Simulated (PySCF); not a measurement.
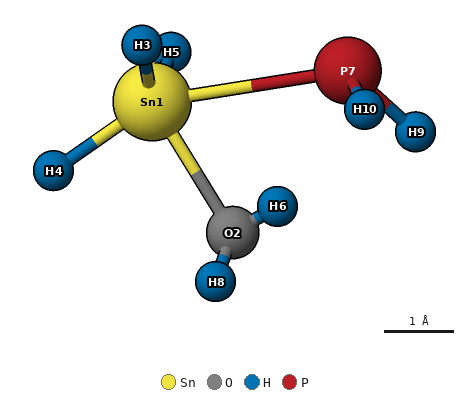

Fig. 1: The structure as given in the input (ball-and-stick view, seen at a tilt; atoms are numbered from 1 in the order of the input). Sticks mark near contacts.

## Run report: SnPH7O, geometry relaxation (part 1 of 4)

- system: SnPH7O
- method: RKS PBE0-D4/def2-TZVP, density fitting (PySCF 2.14.0)

The geometry is a transition state displaced along its imaginary mode. The reaction was set up to form Sn1–P7 and O2–H6 and to break Sn1–O2 and H6–P7 (atoms counted from 1 in the order of the input); sticks are drawn by distance alone. The run did not end well.

**The input**
```python
import json, numpy as np
from pyscf import gto, scf, dft, mp, cc
EV, BOHR = 27.211386245988, 0.529177210903
mol = gto.M(atom="""
Sn -0.825627 0.884647 -0.711460
O 0.529669 0.694874 1.063386
H -0.148141 0.477875 -2.200438
H -0.619969 2.627181 -0.557605
H -2.381103 0.494308 -0.217328
H 0.660816 -0.086013 0.911963
P -0.090200 -1.910348 -0.151421
H 1.417303 1.161229 1.062500
H 0.137799 -2.317677 1.221292
H 1.319354 -2.026078 -0.420888
""", basis="def2-tzvp", ecp={"Sn": "def2-svp"}, charge=0, spin=0, max_memory=8670, verbose=0)
def mean_field(mol, dm=None):
    mf = dft.RKS(mol, xc="pbe0").density_fit()
    mf.conv_tol = 1e-9; mf.grids.level = 4
    mf.kernel(dm0=dm)
    if not mf.converged: mf = mf.newton().run(mf.mo_coeff, mf.mo_occ)
    assert mf.converged
    return mf
def d4(mol):
    from pyscf.dispersion.dftd4 import DFTD4Dispersion
    real = gto.M(atom=[(mol.atom_pure_symbol(i), mol.atom_coord(i)) for i in range(10)], unit='B', charge=mol.charge, spin=None, basis='def2-svp', verbose=0)
    r = DFTD4Dispersion(real, xc="pbe0", atm=True).get_dispersion(grad=True); return r["energy"], r["gradient"]
def energy_and_gradient(mol, dm=None):
    mf = mean_field(mol, dm); e, g = d4(mol)
    return mf, (mf.e_tot + e) * EV, (mf.nuc_grad_method().kernel()[:10] + g) * EV / BOHR
out = {}
# rational-function steps on a BFGS-updated Hessian; the first Hessian (eV/A^2) comes from GFN2-xTB
H = np.load("h0.npy"); x = mol.atom_coords(unit="A").ravel(); dm = old = None; trust = 0.2; steps = []
for it in range(90):
    mol.set_geom_(x.reshape(-1, 3), unit="A"); mf, e, g = energy_and_gradient(mol, dm); g = g.ravel(); dm = mf.make_rdm1()
    print(f"relax step {it + 1}: E = {e:.6f} eV, largest force component {abs(g).max():.4f} eV/A", flush=True); steps.append([e, x.reshape(-1, 3).tolist(), (-g).reshape(-1, 3).tolist()])
    if abs(g).max() < 0.008: out['converged'] = True; break
    if old is not None:
        s, z = x - old[0], g - old[1]
        if s @ z > 1e-8: H = H + np.outer(z, z) / (s @ z) - np.outer(H @ s, H @ s) / (s @ H @ s)
        trust = max(0.03, trust / 2) if e > old[2] + 1e-4 else min(0.35, trust * 1.3)
    w, V = np.linalg.eigh(H); w = np.maximum(abs(w), 0.08); f = V.T @ g; M = np.diag(np.append(w, 0.0)); M[-1, :-1] = M[:-1, -1] = f
    dx = V @ (-f / (w - np.linalg.eigvalsh(M)[0])); big = np.linalg.norm(dx.reshape(-1, 3), axis=1).max(); dx *= min(1, trust / big)
    old = (x, g, e); x = x + dx
out.update(energy=e, forces=steps[-1][2], positions=steps[-1][1], steps=steps)
out['s2'] = mf.spin_square()[0]; out['nelec'] = mol.nelec
print(f"Total energy {out['energy']:.6f} eV, <S^2> {out['s2']:.4f}")
json.dump(out, open("out.json", "w"), default=float)
```

Command:
```bash
OMP_NUM_THREADS=4 python run.py
```

**The program's output**
```
64 eV, largest force component 0.6685 eV/A
relax step 10: E = -17276.417694 eV, largest force component 1.0086 eV/A
relax step 11: E = -17276.510272 eV, largest force component 0.5518 eV/A
relax step 12: E = -17276.472933 eV, largest force component 0.8242 eV/A
relax step 13: E = -17276.537273 eV, largest force component 0.4339 eV/A
relax step 14: E = -17276.482645 eV, largest force component 1.3415 eV/A
relax step 15: E = -17276.546002 eV, largest force component 0.4539 eV/A
relax step 16: E = -17276.550278 eV, largest force component 0.7631 eV/A
relax step 17: E = -17276.557435 eV, largest force component 0.2941 eV/A
relax step 18: E = -17276.554766 eV, largest force component 0.6446 eV/A
relax step 19: E = -17276.565828 eV, largest force component 0.0817 eV/A
relax step 20: E = -17276.566902 eV, largest force component 0.0786 eV/A
relax step 21: E = -17276.567721 eV, largest force component 0.0523 eV/A
relax step 22: E = -17276.568551 eV, largest force component 0.0520 eV/A
relax step 23: E = -17276.568791 eV, largest force component 0.0312 eV/A
relax step 24: E = -17276.569010 eV, largest force component 0.0397 eV/A
relax step 25: E = -17276.569363 eV, largest force component 0.0287 eV/A
relax step 26: E = -17276.569857 eV, largest force component 0.0376 eV/A
relax step 27: E = -17276.570282 eV, largest force component 0.0528 eV/A
relax step 28: E = -17276.570620 eV, largest force component 0.0171 eV/A
relax step 29: E = -17276.571003 eV, largest force component 0.0416 eV/A
relax step 30: E = -17276.571360 eV, largest force component 0.0475 eV/A
relax step 31: E = -17276.572278 eV, largest force component 0.0699 eV/A
relax step 32: E = -17276.573976 eV, largest force component 0.0710 eV/A
relax step 33: E = -17276.576126 eV, largest force component 0.1619 eV/A
relax step 34: E = -17276.577846 eV, largest force component 0.2098 eV/A
relax step 35: E = -17276.580687 eV, largest force component 0.2009 eV/A
relax step 36: E = -17276.583529 eV, largest force component 0.1118 eV/A
relax step 37: E = -17276.584599 eV, largest force component 0.3362 eV/A
relax step 38: E = -17276.575121 eV, largest force component 0.3859 eV/A
relax step 39: E = -17276.583753 eV, largest force component 0.2007 eV/A
relax step 40: E = -17276.578401 eV, largest force component 0.8072 eV/A
relax step 41: E = -17276.588441 eV, largest force component 0.2052 eV/A
relax step 42: E = -17276.589167 eV, largest force component 0.2647 eV/A
relax step 43: E = -17276.590647 eV, largest force component 0.0575 eV/A
relax step 44: E = -17276.591135 eV, largest force component 0.0484 eV/A
relax step 45: E = -17276.591987 eV, largest force component 0.0707 eV/A
relax step 46: E = -17276.592472 eV, largest force component 0.0432 eV/A
relax step 47: E = -17276.592924 eV, largest force component 0.0637 eV/A
relax step 48: E = -17276.593527 eV, largest force component 0.0653 eV/A
relax step 49: E = -17276.594717 eV, largest force component 0.0671 eV/A
relax step 50: E = -17276.596680 eV, largest force component 0.0985 eV/A
relax step 51: E = -17276.598957 eV, largest force component 0.2059 eV/A
relax step 52: E = -17276.601023 eV, largest force component 0.1056 eV/A
relax step 53: E = -17276.602799 eV, largest force component 0.1002 eV/A
relax step 54: E = -17276.604266 eV, largest force component 0.0667 eV/A
relax step 55: E = -17276.606106 eV, largest force component 0.0779 eV/A
relax step 56: E = -17276.607050 eV, largest force component 0.1876 eV/A
relax step 57: E = -17276.609022 eV, largest force component 0.2982 eV/A
relax step 58: E = -17276.608905 eV, largest force component 0.3049 eV/A
relax step 59: E = -17276.610975 eV, largest force component 0.1826 eV/A
relax step 60: E = -17276.613135 eV, largest force component 0.1718 eV/A
relax step 61: E = -17276.614629 eV, largest force component 0.1642 eV/A
relax step 62: E = -17276.614931 eV, largest force component 0.2511 eV/A
relax step 63: E = -17276.618473 eV, largest force component 0.0779 eV/A
relax step 64: E = -17276.618096 eV, largest force component 0.3195 eV/A
relax step 65: E = -17276.620544 eV, largest force component 0.0672 eV/A
relax step 66: E = -17276.619522 eV, largest force component 0.2258 eV/A
relax step 67: E = -17276.622260 eV, largest force component 0.0844 eV/A
relax step 68: E = -17276.622955 eV, largest force component 0.1040 eV/A
relax step 69: E = -17276.624302 eV, largest force component 0.0795 eV/A
relax step 70: E = -17276.625339 eV, largest force component 0.1649 eV/A
relax step 71: E = -17276.625975 eV, largest force component 0.1929 eV/A
relax step 72: E = -17276.627023 eV, largest force component 0.0731 eV/A
relax step 73: E = -17276.627986 eV, largest force component 0.0923 eV/A
relax step 74: E = -17276.629573 eV, largest force component 0.1104 eV/A
relax step 75: E = -17276.631622 eV, largest force component 0.1267 eV/A
relax step 76: E = -17276.633525 eV, largest force component 0.2373 eV/A
relax step 77: E = -17276.634792 eV, largest force component 0.0986 eV/A
relax step 78: E = -17276.636640 eV, largest force component 0.1174 eV/A
relax step 79: E = -17276.638495 eV, largest force component 0.1496 eV/A
relax step 80: E = -17276.640457 eV, largest force component 0.1267 eV/A
relax step 81: E = -17276.642957 eV, largest force component 0.1548 eV/A
relax step 82: E = -17276.643108 eV, largest force component 0.4769 eV/A
relax step 83: E = -17276.644752 eV, largest force component 0.3925 eV/A
relax step 84: E = -17276.642569 eV, largest force component 0.5124 eV/A
relax step 85: E = -17276.646156 eV, largest force component 0.2310 eV/A
relax step 86: E = -17276.647977 eV, largest force component 0.1789 eV/A
relax step 87: E = -17276.648406 eV, largest force component 0.1788 eV/A
relax step 88: E = -17276.649110 eV, largest force component 0.1539 eV/A
relax step 89: E = -17276.650117 eV, largest force component 0.1067 eV/A
relax step 90: E = -17276.650868 eV, largest force component 0.0939 eV/A
```

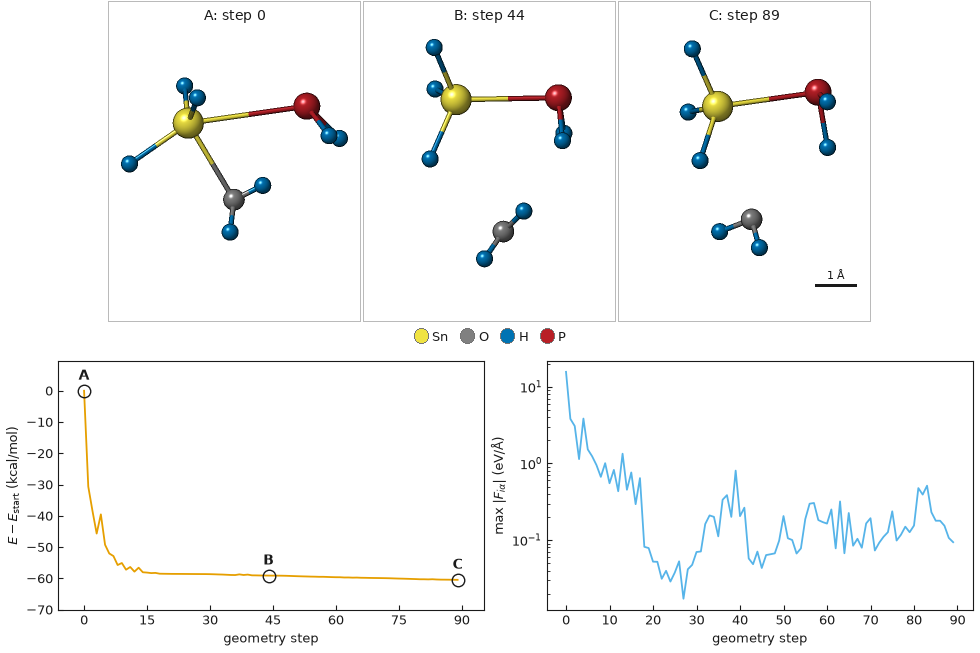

Fig. 2: Frames of the relaxation (ball-and-stick view, seen on its broad side) above the curves, on which the letters mark them (steps are counted from 0).

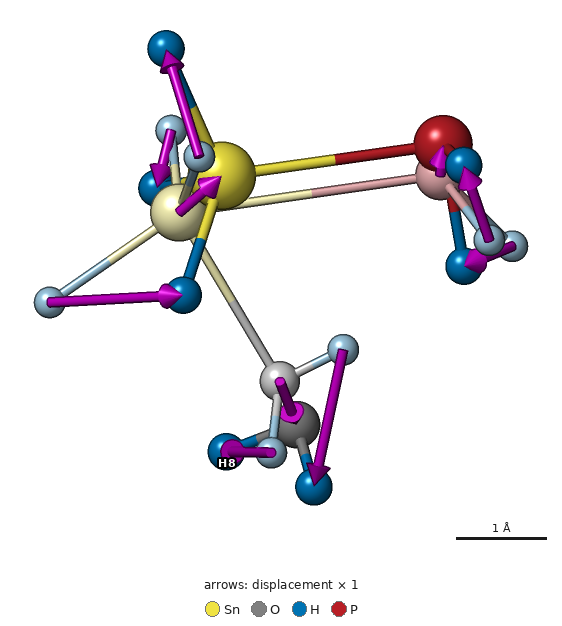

Fig. 3: Start (faint) and end (solid) with the displacements as pink arrows, at true length (ball-and-stick view, seen on its broad side). The two geometries are laid on each other by the best rigid fit. The relaxation stopped without meeting its thresholds, so the last structure isn't shown to be converged. After 89 geometry steps the energy has fallen by 60.4 kcal/mol. Largest force component: 16 eV/Å at the start, 0.094 eV/Å at the end. The largest move after the best rigid fit is that of H4, 1.92 Å. Largest moves by element: H 1.92 Å, O 0.85 Å, Sn 0.71 Å, P 0.38 Å. Distances before and after: Sn1–O2 2.241 → 3.250 Å, Sn1–P7 2.944 → 2.503 Å, O2–H6 0.806 → 0.960 Å, Sn1–H4 1.761 → 1.711 Å. Bonds break: Sn1–O2 (2.24 → 3.25 Å). Among the angles that change: H4–Sn1–P7 153.3° → 114.1°, Sn1–P7–H9 119.1° → 93.0°, H3–Sn1–P7 80.7° → 106.5°. (Atoms are counted from 1 in the order of the input.)

```
Total energy -17276.650868 eV, <S^2> 0.0000
```

**Trajectory as extended XYZ (Å, eV, eV/Å), 77 of the 90 frames kept, from step=1 to step=90**
```
10
Properties=species:S:1:pos:R:3:forces:R:3 step=1 energy=-17274.02956
Sn   -0.8256    0.8846   -0.7115    0.1354  -0.3836  -0.0044
O     0.5297    0.6949    1.0634   -0.3616  15.7022   3.2531
H    -0.1481    0.4779   -2.2004   -0.1204   0.0226  -0.3973
H    -0.6200    2.6272   -0.5576    0.0588  -0.4768   0.1057
H    -2.3811    0.4943   -0.2173   -0.3407   0.0174  -0.1205
H     0.6608   -0.0860    0.9120    2.5120 -14.5557  -2.4313
P    -0.0902   -1.9103   -0.1514    0.0829  -0.4209  -0.0916
H     1.4173    1.1612    1.0625   -1.4399  -0.5536   0.1214
H     0.1378   -2.3177    1.2213   -0.2367   0.4132  -0.3382
H     1.3194   -2.0261   -0.4209   -0.2898   0.2351  -0.0966
10
Properties=species:S:1:pos:R:3:forces:R:3 step=2 energy=-17275.35716
Sn   -0.7905    0.7041   -0.6928   -0.3545   0.2359  -0.4603
O     0.6498    0.7840    1.1890   -2.1761   3.0370   1.3149
H    -0.1909    0.4878   -2.3072   -0.3011  -0.0664   0.0910
H    -0.5991    2.4662   -0.5264    0.1282  -0.6125   0.1167
H    -2.4539    0.4971   -0.2725    0.1936  -0.0729  -0.2452
H     0.7115   -0.1059    1.0135    0.9183  -3.8171  -0.3380
P    -0.1365   -1.8938   -0.2158    0.1904  -0.1198   0.1043
H     1.4574    1.2301    1.0969    1.8781   0.8158  -0.2006
H     0.0765   -2.2101    1.1775   -0.2279   0.3722  -0.2765
H     1.2758   -1.9596   -0.4621   -0.2491   0.2276  -0.1061
10
Properties=species:S:1:pos:R:3:forces:R:3 step=3 energy=-17275.69443
Sn   -0.7669    0.6245   -0.6923   -0.4123   0.0884  -0.6552
O     0.6940    0.8131    1.3675    3.0808   1.4394  -0.7591
H    -0.4205    0.4114   -2.3537   -0.0057  -0.0005  -0.2799
H    -0.4963    2.2846   -0.4536    0.2802   0.1463   0.1427
H    -2.4185    0.4395   -0.4290   -0.4764  -0.0307   0.0784
H     0.8124   -0.1259    1.1688    0.1629  -0.2654   0.3009
P    -0.1867   -1.7997   -0.2563    0.0326  -0.6084   0.1019
H     1.5826    1.2367    1.0162   -2.7027  -1.1463   1.1982
H    -0.0039   -2.0238    1.1420   -0.1049   0.2284  -0.0248
H     1.2037   -1.8604   -0.5093    0.1458   0.1488  -0.1029
10
Properties=species:S:1:pos:R:3:forces:R:3 step=5 energy=-17275.74309
Sn   -0.8805    0.3585   -0.8917   -1.2660   3.8560  -1.3256
O     0.8202    0.7997    1.4548   -0.9935  -1.2725   0.2563
H    -0.4506    0.4357   -2.6508   -0.5307  -0.2490   0.8486
H    -0.3878    2.0171   -0.4456   -0.1413  -0.9970  -0.1953
H    -2.6196    0.4307   -0.4698    0.7762  -0.2057  -0.4548
H     0.9220   -0.1597    1.2919    0.2609   0.9012   0.2905
P    -0.2098   -1.7987   -0.3596    1.8210  -2.1120   1.7249
H     1.6732    1.1916    1.4707    1.1359   0.3671  -0.0001
H    -0.0957   -1.6975    1.1186   -0.2853  -0.1380  -1.1046
H     1.2285   -1.5773   -0.5176   -0.7769  -0.1500  -0.0399
10
Properties=species:S:1:pos:R:3:forces:R:3 step=6 energy=-17276.16442
Sn   -0.9675    0.4700   -0.9947    0.3327   0.3792   0.1075
O     0.7965    0.8178    1.4848   -0.0621  -1.5257   0.0417
H    -0.4877    0.4416   -2.6842   -0.5412  -0.1118   0.3865
H    -0.3956    2.0516   -0.4837   -0.1207  -0.6917  -0.1778
H    -2.6159    0.4401   -0.4474    0.2419  -0.0829  -0.4785
H     0.9393   -0.1455    1.3129   -0.2281   1.1822   0.2689
P    -0.1436   -1.8964   -0.3166    0.3237   0.5536   0.2678
H     1.6765    1.1745    1.5069    0.5368   0.3963   0.0505
H    -0.0596   -1.7374    1.1189   -0.1489  -0.0310  -0.4639
H     1.2575   -1.6162   -0.4961   -0.3346  -0.0681  -0.0024
10
Properties=species:S:1:pos:R:3:forces:R:3 step=7 energy=-17276.28553
Sn   -0.9228    0.5201   -0.9541    0.0833  -0.6714  -0.2270
O     0.8397    0.8391    1.5503    0.0281  -1.2412   0.0180
H    -0.6420    0.3713   -2.6221   -0.0124   0.0181  -0.2906
H    -0.3988    2.0244   -0.4860    0.2780   0.4075   0.2094
H    -2.5662    0.3860   -0.6627   -0.5333   0.0067   0.0828
H     0.9839   -0.1190    1.3722   -0.1747   1.0416   0.2347
P    -0.1404   -1.8118   -0.3230   -0.6274  -0.1051  -1.1519
H     1.7178    1.2095    1.5809    0.3458   0.2496   0.0504
H    -0.1019   -1.7924    1.0513    0.0506   0.1703   1.0678
H     1.2303   -1.6271   -0.5058    0.5620   0.1240   0.0065
10
Properties=species:S:1:pos:R:3:forces:R:3 step=8 energy=-17276.32131
Sn   -0.9341    0.4709   -1.0154   -0.5493  -0.2382  -0.9165
O     0.8719    0.8290    1.6487    0.6666  -0.6590   0.0247
H    -0.8404    0.3687   -2.7755    0.2479   0.0634   0.5471
H    -0.3194    1.9678   -0.4803   -0.0063  -0.2033  -0.0430
H    -2.6728    0.4167   -0.8972    0.4185  -0.0114   0.3232
H     1.0335   -0.1198    1.4776   -0.1992   0.7092   0.1514
P    -0.0884   -1.8437   -0.3375    0.1313   0.2709   0.8283
H     1.7599    1.2116    1.6520   -0.3232   0.0119   0.0435
H    -0.1403   -1.6975    1.1280   -0.0161  -0.0431  -0.9527
H     1.3297   -1.6033   -0.3988   -0.3703   0.0992  -0.0060
10
Properties=species:S:1:pos:R:3:forces:R:3 step=9 energy=-17276.44556
Sn   -1.0021    0.4000   -1.1111    0.1425   0.5356   0.6114
O     0.8818    0.8673    1.6794    0.0552  -0.3828   0.0981
H    -0.7134    0.3010   -2.7647   -0.0368   0.0132  -0.4731
H    -0.2906    1.8829   -0.5175   -0.2721  -0.6022  -0.2315
H    -2.6835    0.3791   -0.7659    0.1382  -0.0073  -0.0608
H     1.0297   -0.0739    1.5020    0.0018   0.4286   0.0684
P    -0.1115   -1.8416   -0.3800    0.6435   0.0901   0.5071
H     1.7538    1.2600    1.7476    0.0561  -0.0039   0.0131
H    -0.1678   -1.6771    1.0578   -0.0599   0.0146  -0.5286
H     1.3028   -1.4975   -0.4457   -0.6685  -0.0858  -0.0040
```

Time and hardware: the PBE0-D4/def2-TZVP run behind this (10 atoms in its input) lasted 16 min of wall time on 4 threads of Arm Neoverse V1. The host was shared with other jobs.
